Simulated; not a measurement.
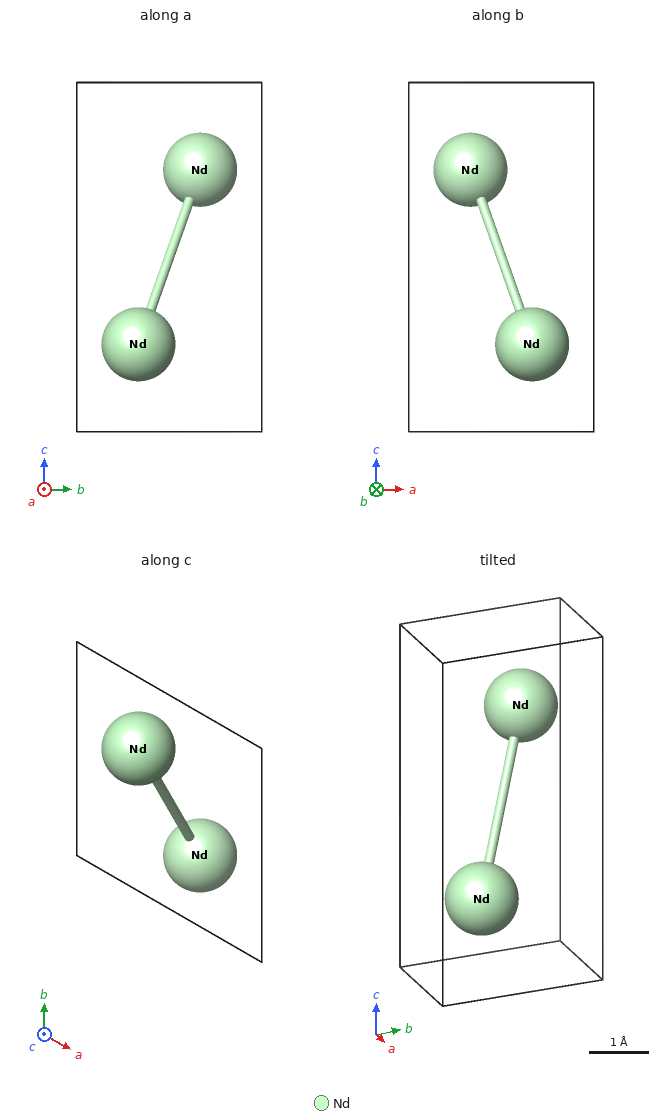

Ball-and-stick drawing of the structure, looking along the a axis, along the b axis, along the c axis and slightly off an axis. The lines enclose the conventional unit cell; boundary atoms appear with their images.

Lattice parameters: a = 3.6429 Å, b = 3.6429 Å, c = 5.9500 Å, α = 90.000°, β = 90.000°, γ = 120.000°.

Give the structure in the form of a CIF with its space group and independent sites.

Answer.
```cif
data_structure
_symmetry_space_group_name_H-M 'P 63/m m c'
_symmetry_Int_Tables_number 194
_cell_length_a 3.6429
_cell_length_b 3.6429
_cell_length_c 5.9500
_cell_angle_alpha 90.000
_cell_angle_beta 90.000
_cell_angle_gamma 120.000
_cell_volume 68.38
loop_
_atom_site_label
_atom_site_type_symbol
_atom_site_symmetry_multiplicity
_atom_site_Wyckoff_symbol
_atom_site_fract_x
_atom_site_fract_y
_atom_site_fract_z
_atom_site_occupancy
Nd1 Nd 2 d 0.3333 0.6667 0.7500 1
```

Origin of the cell: a structure type filled with this element by a generator (whether the element takes this form wasn't checked). Earlier steps of the study may have refined or changed the cell and positions. The program was used for an electronic-structure calculation on it.

Timing: the PBE+U single point behind this (2 atoms in its input) took 4.2 s of wall time on 4 threads (processor not recorded). The program was a development build.
